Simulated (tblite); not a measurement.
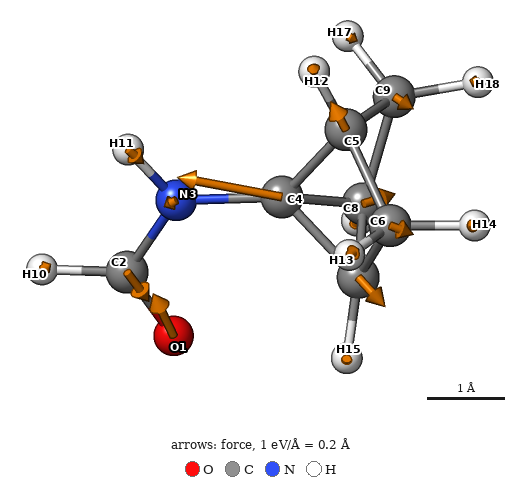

Starting geometry of C$_{7}$H$_{9}$NO (charge +1, multiplicity 2) with the computed forces as orange arrows. The picture is a ball-and-stick view, seen from a free direction.

Theory: GFN2-xTB geometry optimisation, gas phase in tblite. 

> What follows when this structure is relaxed?

It isn't relaxed: the largest force vector, on a C atom, is 7.08 eV/Å. The final displacements follow the starting forces only in part (cosine between the two patterns 0.39). Over 44 geometry steps the energy falls by 26.2 kcal/mol. An H atom moves most after the best rigid fit: 0.29 Å. By element the largest moves are H 0.29 Å, C 0.18 Å, N 0.13 Å, O 0.09 Å. Among the contacts that change: C–C 1.453 → 1.581 Å, C–O 1.245 → 1.190 Å, C–C 1.473 → 1.522 Å, H–N 1.061 → 1.016 Å. Among the angles between lasting bonds that change: C–C–C 115.1° → 102.0°, C–C–H 107.8° → 115.3°, O–C–H 119.2° → 126.3°.

Timing: the GFN2-xTB geometry optimisation behind this (18 atoms in its input) took 0.31 s on one thread of Arm Neoverse V1, with a peak memory of 0.18 GiB. The host was shared with other jobs.
